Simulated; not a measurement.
Nudged elastic band, with input and output: CHF2NSi

The run: nudged elastic band of CHF2NSi. Method and program: RKS PBE-D4/6-31G*.

It belongs to a series of runs on one base structure; here: band between the two ends. Figures and captions count atoms from 1; the log counts them from 0 in places.

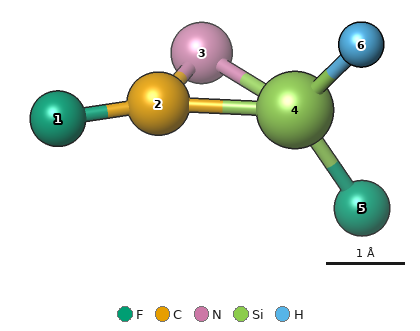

**Figure 1.** The structure as given in the input (ball-and-stick view, seen at a tilt; atoms are numbered from 1 in the order of the input).

### Input
```yaml
crystal:
  periodic: [false, false, false]
  atoms:
    - { symbol: F, position_ang: [1.493049, -1.65322, 0.799374] }
    - { symbol: C, position_ang: [0.542853, -0.833392, 0.353257] }
    - { symbol: "N", position_ang: [-0.667907, -1.120173, 0.002424] }
    - { symbol: Si, position_ang: [-0.285574, 0.635993, -0.190826] }
    - { symbol: F, position_ang: [-0.106752, 1.243614, -1.674111] }
    - { symbol: H, position_ang: [-0.933569, 1.663077, 0.663582] }
basis:
  gaussian: { orbitals: "6-31G*" }
hamiltonian:
  xc: pbe
  dispersion: d4
neb:
  order_check: false
  images: 7
  f_tol: 0.03
  max_iterations: 60
  final_atoms:
    - { symbol: F, position_ang: [0.84549408, -1.66365182, 0.64968218] }
    - { symbol: C, position_ang: [0.52164546, -0.42205346, 0.28026893] }
    - { symbol: "N", position_ang: [-0.54411491, 0.18905051, 0.64246031] }
    - { symbol: Si, position_ang: [0.5960082, 1.27603569, -0.71107581] }
    - { symbol: F, position_ang: [-0.06606232, 0.74629312, -2.12579079] }
    - { symbol: H, position_ang: [-1.31087052, -0.18977504, 1.21815518] }
  initial_path:
    images:
      - { positions_ang: [[1.493049, -1.65322, 0.799374], [0.542853, -0.833392, 0.353257], [-0.667907, -1.120173, 0.002424], [-0.285574, 0.635993, -0.190826], [-0.106752, 1.243614, -1.674111], [-0.933569, 1.663077, 0.663582]] }
      - { positions_ang: [[1.45658509, -1.63715026, 0.7778182], [0.51646192, -0.77900429, 0.35573154], [-0.71411542, -1.00858228, 0.07180136], [-0.16123478, 0.72179003, -0.17958583], [-0.12575067, 1.23290532, -1.6802723], [-0.92984613, 1.40594047, 0.60820702]] }
      - { positions_ang: [[1.42012118, -1.62108052, 0.7562624], [0.49007083, -0.72461659, 0.35820609], [-0.76032383, -0.89699156, 0.14117873], [-0.03689557, 0.80758707, -0.16834567], [-0.14474935, 1.22219665, -1.6864336], [-0.92612326, 1.14880395, 0.55283205]] }
      - { positions_ang: [[1.38365727, -1.60501077, 0.73470661], [0.46367975, -0.67022888, 0.36068063], [-0.80653225, -0.78540084, 0.21055609], [0.08744365, 0.8933841, -0.1571055], [-0.16374802, 1.21148797, -1.69259489], [-0.92240039, 0.89166742, 0.49745707]] }
      - { positions_ang: [[1.34719335, -1.58894103, 0.71315081], [0.43728867, -0.61584118, 0.36315517], [-0.85274067, -0.67381013, 0.27993345], [0.21178287, 0.97918114, -0.14586534], [-0.1827467, 1.2007793, -1.69875619], [-0.91867752, 0.6345309, 0.4420821]] }
      - { positions_ang: [[1.22176854, -1.60761873, 0.69728365], [0.45837786, -0.56739425, 0.34243361], [-0.77558423, -0.45809497, 0.37056517], [0.3078392, 1.05339478, -0.28716795], [-0.1535756, 1.08715775, -1.80551484], [-1.01672577, 0.42845441, 0.63610037]] }
      - { positions_ang: [[1.09634372, -1.62629642, 0.68141649], [0.47946706, -0.51894732, 0.32171205], [-0.69842779, -0.24237981, 0.46119688], [0.40389554, 1.12760842, -0.42847057], [-0.12440451, 0.97353621, -1.91227349], [-1.11477402, 0.22237793, 0.83011864]] }
      - { positions_ang: [[0.9709189, -1.64497412, 0.66554933], [0.50055626, -0.47050039, 0.30099049], [-0.62127135, -0.02666465, 0.5518286], [0.49995187, 1.20182205, -0.56977319], [-0.09523341, 0.85991466, -2.01903214], [-1.21282227, 0.01630145, 1.02413691]] }
      - { positions_ang: [[0.84549408, -1.66365182, 0.64968218], [0.52164546, -0.42205346, 0.28026893], [-0.54411491, 0.18905051, 0.64246031], [0.5960082, 1.27603569, -0.71107581], [-0.06606232, 0.74629312, -2.12579079], [-1.31087052, -0.18977504, 1.21815518]] }
```

Command:
```bash
dft run input.yaml --threads 1 --pin off --max-ram 2048MiB --backend cpu --events-out ev --progress --plain --runs-dir out
```

### Output
```
Engine: dft, x86_64-unknown-linux-gnu
Functional definition: PBE
  parameter kappa = 0.804
  parameter beta = 0.06672455060314922
  exchange = pbe_x(kappa = kappa, mu = beta*pi^2/3)
  correlation = pbe_c(beta = beta)
837 factors; their error is unknown
mean field evaluation 1: about -15834.3582 eV, gradient 6.1e1 eV
mean field evaluation 2: about -15771.7098 eV, gradient 1.5e2 eV
mean field evaluation 4: about -15841.1298 eV, gradient 2.0e1 eV
mean field evaluation 8: about -15841.8353 eV, gradient 1.2e-1 eV
mean field evaluation 16: about -15841.7637 eV, gradient 3.6e-4 eV
mean field -15841.76367866 eV, -582.1740772578 hartree, gradient 5.5e-5 eV, S^2 0.000000; 0 other end points of the search recorded, 0 dependent functions left out
the calculation of the forces begins
reference -15841.76370870 eV, -582.1740783616 hartree; 23, 23 occupied and 58, 58 virtual orbitals, 837 factors
837 factors; their error is unknown
mean field evaluation 32: about -15841.5918 eV, gradient 2.4e-2 eV
mean field -15841.59183708 eV, -582.1677621962 hartree, gradient 3.5e-5 eV, S^2 0.000000; 0 other end points of the search recorded, 0 dependent functions left out
[... from here on the field's lines of each further geometry are left out, up to the last ...]
NEB iter   1: max|band force component| = 2.414e1 eV/Å  barrier→ = 5.4410 eV  barrier← = 5.2758 eV  Δτ_max = 0.1986 Å  (257 SCF iters)
NEB iter   2: max|band force component| = 3.942e0 eV/Å  barrier→ = 1.9977 eV  barrier← = 1.8324 eV  Δτ_max = 0.1953 Å  (250 SCF iters)
NEB iter   3: max|band force component| = 1.763e0 eV/Å  barrier→ = 1.5937 eV  barrier← = 1.4284 eV  Δτ_max = 0.1851 Å  (253 SCF iters)
NEB iter   4: max|band force component| = 7.902e-1 eV/Å  barrier→ = 1.3882 eV  barrier← = 1.2229 eV  Δτ_max = 0.2000 Å  (229 SCF iters)
NEB iter   5: max|band force component| = 9.018e-1 eV/Å  barrier→ = 1.3740 eV  barrier← = 1.2087 eV  Δτ_max = 0.1025 Å  (232 SCF iters)
NEB iter   6: max|band force component| = 6.455e-1 eV/Å  barrier→ = 1.3792 eV  barrier← = 1.2139 eV  Δτ_max = 0.0992 Å  (236 SCF iters)
NEB iter   7: max|band force component| = 4.832e-1 eV/Å  barrier→ = 1.3957 eV  barrier← = 1.2304 eV  CI = image 3  Δτ_max = 0.1006 Å  (216 SCF iters)
NEB iter   8: max|band force component| = 1.035e0 eV/Å  barrier→ = 1.4279 eV  barrier← = 1.2626 eV  CI = image 3  Δτ_max = 0.0498 Å  (220 SCF iters)
NEB iter   9: max|band force component| = 3.248e-1 eV/Å  barrier→ = 1.4249 eV  barrier← = 1.2596 eV  CI = image 3  Δτ_max = 0.0988 Å  (224 SCF iters)
NEB iter  10: max|band force component| = 4.460e-1 eV/Å  barrier→ = 1.4243 eV  barrier← = 1.2590 eV  CI = image 3  Δτ_max = 0.1845 Å  (231 SCF iters)
NEB iter  11: max|band force component| = 1.912e0 eV/Å  barrier→ = 1.4243 eV  barrier← = 1.2590 eV  CI = image 3  Δτ_max = 0.0943 Å  (235 SCF iters)
NEB iter  12: max|band force component| = 6.740e-1 eV/Å  barrier→ = 1.4243 eV  barrier← = 1.2590 eV  CI = image 3  Δτ_max = 0.1898 Å  (204 SCF iters)
NEB iter  13: max|band force component| = 6.116e-1 eV/Å  barrier→ = 1.4243 eV  barrier← = 1.2590 eV  CI = image 3  Δτ_max = 0.1848 Å  (209 SCF iters)
NEB iter  14: max|band force component| = 9.223e-1 eV/Å  barrier→ = 1.4243 eV  barrier← = 1.2590 eV  CI = image 3  Δτ_max = 0.0955 Å  (208 SCF iters)
NEB iter  15: max|band force component| = 5.342e-1 eV/Å  barrier→ = 1.4243 eV  barrier← = 1.2590 eV  CI = image 3  Δτ_max = 0.1929 Å  (202 SCF iters)
NEB iter  16: max|band force component| = 7.962e-1 eV/Å  barrier→ = 1.4243 eV  barrier← = 1.2590 eV  CI = image 3  Δτ_max = 0.0632 Å  (204 SCF iters)
NEB iter  17: max|band force component| = 2.125e-1 eV/Å  barrier→ = 1.4243 eV  barrier← = 1.2590 eV  CI = image 3  Δτ_max = 0.0967 Å  (193 SCF iters)
NEB iter  18: max|band force component| = 2.349e-1 eV/Å  barrier→ = 1.4243 eV  barrier← = 1.2590 eV  CI = image 3  Δτ_max = 0.0479 Å  (195 SCF iters)
NEB iter  19: max|band force component| = 3.636e-1 eV/Å  barrier→ = 1.4243 eV  barrier← = 1.2590 eV  CI = image 3  Δτ_max = 0.0490 Å  (183 SCF iters)
NEB iter  20: max|band force component| = 9.847e-2 eV/Å  barrier→ = 1.4243 eV  barrier← = 1.2590 eV  CI = image 3  Δτ_max = 0.0895 Å  (191 SCF iters)
NEB iter  21: max|band force component| = 3.401e-1 eV/Å  barrier→ = 1.4243 eV  barrier← = 1.2590 eV  CI = image 3  Δτ_max = 0.0445 Å  (189 SCF iters)
NEB iter  22: max|band force component| = 2.608e-1 eV/Å  barrier→ = 1.4243 eV  barrier← = 1.2590 eV  CI = image 3  Δτ_max = 0.0445 Å  (188 SCF iters)
NEB iter  23: max|band force component| = 1.766e-1 eV/Å  barrier→ = 1.4243 eV  barrier← = 1.2590 eV  CI = image 3  Δτ_max = 0.0445 Å  (188 SCF iters)
NEB iter  24: max|band force component| = 1.120e-1 eV/Å  barrier→ = 1.4243 eV  barrier← = 1.2590 eV  CI = image 3  Δτ_max = 0.0890 Å  (189 SCF iters)
NEB iter  25: max|band force component| = 1.306e-1 eV/Å  barrier→ = 1.4243 eV  barrier← = 1.2590 eV  CI = image 3  Δτ_max = 0.0445 Å  (208 SCF iters)
NEB iter  26: max|band force component| = 1.603e-1 eV/Å  barrier→ = 1.4243 eV  barrier← = 1.2590 eV  CI = image 3  Δτ_max = 0.0206 Å  (193 SCF iters)
NEB iter  27: max|band force component| = 1.176e-1 eV/Å  barrier→ = 1.4243 eV  barrier← = 1.2590 eV  CI = image 3  Δτ_max = 0.0223 Å  (190 SCF iters)
NEB iter  28: max|band force component| = 5.052e-2 eV/Å  barrier→ = 1.4243 eV  barrier← = 1.2590 eV  CI = image 3  Δτ_max = 0.0191 Å  (194 SCF iters)
NEB iter  29: max|band force component| = 1.020e-1 eV/Å  barrier→ = 1.4243 eV  barrier← = 1.2590 eV  CI = image 3  Δτ_max = 0.0095 Å  (193 SCF iters)
NEB iter  30: max|band force component| = 9.258e-2 eV/Å  barrier→ = 1.4243 eV  barrier← = 1.2590 eV  CI = image 3  Δτ_max = 0.0052 Å  (193 SCF iters)
the calculation of the forces begins
reference -15841.07347364 eV, -582.1487126911 hartree; 23, 23 occupied and 58, 58 virtual orbitals, 837 factors
837 factors; their error is unknown
mean field evaluation 1696: about -15836.7442 eV, gradient 4.1e1 eV
mean field -15840.33295318 eV, -582.1214990662 hartree, gradient 1.4e-5 eV, S^2 0.000000; 1 other end points of the search recorded, 0 dependent functions left out
the calculation of the forces begins
reference -15840.33298072 eV, -582.1215000780 hartree; 23, 23 occupied and 58, 58 virtual orbitals, 837 factors
NEB iter  31: max|band force component| = 1.706e-2 eV/Å  barrier→ = 1.4243 eV  barrier← = 1.2590 eV  CI = image 3  Δτ_max = 0.0000 Å  (492 SCF iters)
```

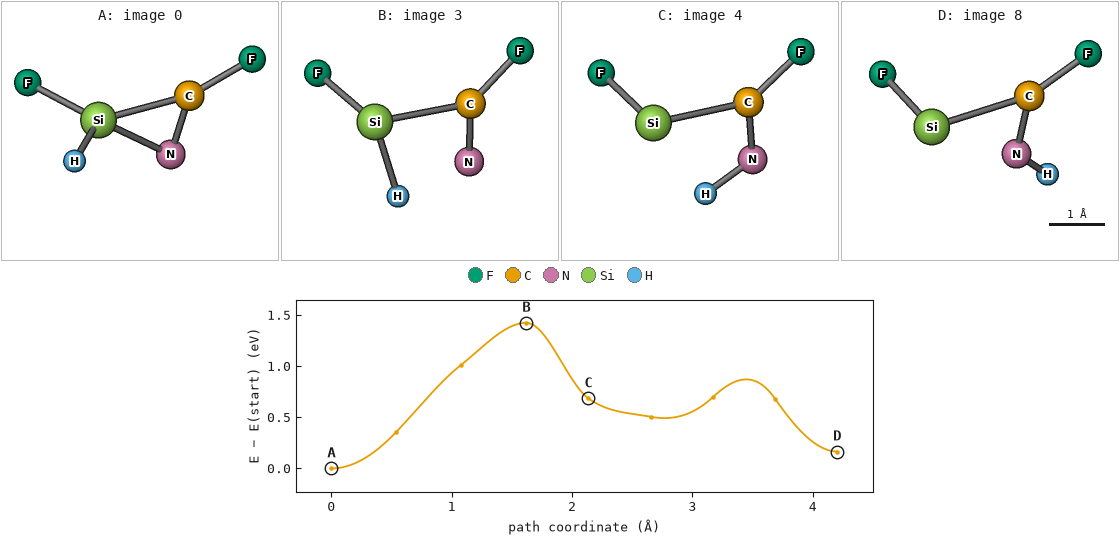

**Figure 2.** Images of the last band (counted from 0; ball-and-stick, seen at a tilt) above the energy along the path; the line is a cubic interpolation that uses the forces. The highest image is number 3, 1.424 eV above the start and 1.259 eV above the end (the climbing image); the end lies 0.165 eV above the start. The path is 4.20 Å long. The band converged in 31 iterations.

```
Total energy: -15840.45772317 eV, -582.1260842788 hartree
Atom 0 at     1.371246    -1.586313     0.435269 Å, force     0.000000     0.000000     0.000000 eV/Å
Atom 1 at     0.404638    -0.676823     0.388675 Å, force     0.000000     0.000000    -0.000000 eV/Å
Atom 2 at    -0.828145    -0.794628     0.608214 Å, force     0.000000    -0.000000    -0.000000 eV/Å
Atom 3 at     0.172653     1.121955    -0.165402 Å, force    -0.000000     0.000000     0.000000 eV/Å
Atom 4 at     0.142224     1.142630    -1.798437 Å, force    -0.000000     0.000000     0.000000 eV/Å
Atom 5 at    -1.220517     0.729078     0.485380 Å, force    -0.000000    -0.000000    -0.000000 eV/Å
Dipole moment:     0.183831     0.195649     0.094035 e Å
this run last wrote the band of iteration 31 to [file]
```

### The last band as extended XYZ (Å, eV, eV/Å)
```
6
Properties=species:S:1:pos:R:3:forces:R:3 image=0 energy=-15841.88199
F     1.4930   -1.6532    0.7994   -0.0021  -0.0073  -0.0075
C     0.5429   -0.8334    0.3533    0.0012   0.0152   0.0171
N    -0.6679   -1.1202    0.0024   -0.0030   0.0005  -0.0006
Si   -0.2856    0.6360   -0.1908    0.0120  -0.0034  -0.0188
F    -0.1068    1.2436   -1.6741   -0.0040  -0.0014   0.0068
H    -0.9336    1.6631    0.6636   -0.0041  -0.0037   0.0029
6
Properties=species:S:1:pos:R:3:forces:R:3 image=1 energy=-15841.52471
F     1.5221   -1.6608    0.5841    0.1380  -0.1268   0.3137
C     0.5035   -0.8323    0.3790    0.2421  -0.0584  -0.0319
N    -0.7499   -0.9933    0.2702    0.1812  -0.1337  -0.5004
Si   -0.1237    0.7364   -0.1578   -0.5722  -0.5241  -0.0565
F     0.0391    1.2051   -1.6984   -0.1521   0.0438   0.1147
H    -1.1490    1.4809    0.5766    0.1629   0.7993   0.1605
6
Properties=species:S:1:pos:R:3:forces:R:3 image=2 energy=-15840.86747
F     1.4828   -1.5919    0.4720    0.2409   0.0285   0.1017
C     0.4150   -0.8015    0.3986    0.0315  -0.2159   0.0307
N    -0.8128   -0.9434    0.4792    0.0410  -0.2884  -0.2380
Si    0.0953    0.9451   -0.1441   -0.1695  -0.3247   0.0274
F     0.0865    1.1724   -1.7552   -0.1126   0.0369   0.0673
H    -1.2246    1.1551    0.5032   -0.0313   0.7636   0.0109
6
Properties=species:S:1:pos:R:3:forces:R:3 image=3 energy=-15840.45770
F     1.3712   -1.5863    0.4353    0.0000   0.0000   0.0000
C     0.4046   -0.6768    0.3887    0.0000   0.0000   0.0000
N    -0.8281   -0.7946    0.6082    0.0000   0.0000   0.0000
Si    0.1727    1.1220   -0.1654    0.0000   0.0000   0.0000
F     0.1422    1.1426   -1.7984    0.0000   0.0000   0.0000
H    -1.2205    0.7291    0.4854    0.0000   0.0000   0.0000
6
Properties=species:S:1:pos:R:3:forces:R:3 image=4 energy=-15841.19745
F     1.2613   -1.5665    0.4431   -0.2995  -0.0131  -0.0152
C     0.4092   -0.5473    0.3489   -0.0098   0.2710  -0.0997
N    -0.8359   -0.6666    0.6467   -0.0380   0.3152   0.0954
Si    0.3049    1.2774   -0.2158    0.3376   0.3419  -0.1081
F     0.1797    1.1120   -1.8405    0.0987  -0.0629  -0.0896
H    -1.2770    0.3268    0.5712   -0.0889  -0.8519   0.2171
6
Properties=species:S:1:pos:R:3:forces:R:3 image=5 energy=-15841.37632
F     1.1367   -1.5357    0.2697   -0.0412   0.0179  -0.0098
C     0.3160   -0.4783    0.3329    0.0008   0.0639  -0.0390
N    -0.8422   -0.6212    0.8643    0.0417   0.0569   0.0284
Si    0.3387    1.3016   -0.4029    0.1841   0.0416  -0.0829
F     0.4020    0.9541   -2.0023    0.0265  -0.0045  -0.0470
H    -1.3090    0.3154    0.8921   -0.2119  -0.1758   0.1502
6
Properties=species:S:1:pos:R:3:forces:R:3 image=6 energy=-15841.18564
F     1.1452   -1.5718    0.4427    0.1488   0.2452  -0.2042
C     0.4140   -0.4401    0.2920   -0.2511   0.0943   0.0722
N    -0.7101   -0.4293    0.8709   -0.2339  -0.9769   0.5604
Si    0.6086    1.2657   -0.5669    0.0436   0.0299  -0.0472
F     0.0367    0.8550   -2.0515    0.0487  -0.0088  -0.0154
H    -1.4523    0.2564    0.9665    0.2438   0.6163  -0.3657
6
Properties=species:S:1:pos:R:3:forces:R:3 image=7 energy=-15841.19902
F     1.0979   -1.6460    0.5230   -0.2159  -0.3180   0.2739
C     0.5072   -0.4738    0.2696    0.3609  -0.1780  -0.0803
N    -0.6067   -0.0534    0.6906    0.3013   1.3739  -0.8833
Si    0.5620    1.2350   -0.6004   -0.1440  -0.0336   0.1044
F    -0.0282    0.7893   -2.0774   -0.0143  -0.0080  -0.0031
H    -1.4901    0.0848    1.1483   -0.2881  -0.8364   0.5884
6
Properties=species:S:1:pos:R:3:forces:R:3 image=8 energy=-15841.71670
F     0.8455   -1.6637    0.6497    0.0038  -0.0080   0.0017
C     0.5216   -0.4221    0.2803   -0.0107   0.0123  -0.0006
N    -0.5441    0.1891    0.6425    0.0075  -0.0005  -0.0121
Si    0.5960    1.2760   -0.7111    0.0032   0.0004  -0.0080
F    -0.0661    0.7463   -2.1258    0.0031   0.0013   0.0072
H    -1.3109   -0.1898    1.2182   -0.0069  -0.0055   0.0118
```

### Key numbers

| quantity | value |
| --- | --- |
| outcome | converged |
| highest image above the start | 1.424 eV |
| highest image above the end | 1.259 eV |
| hardware | 1 thread of Intel Xeon (Sapphire Rapids), 64 GiB of memory available, shared host |
| wall time | 4.8 min |
| peak memory | 0.17 GiB |

Whether the highest image is a saddle point, and of what order, was not checked.
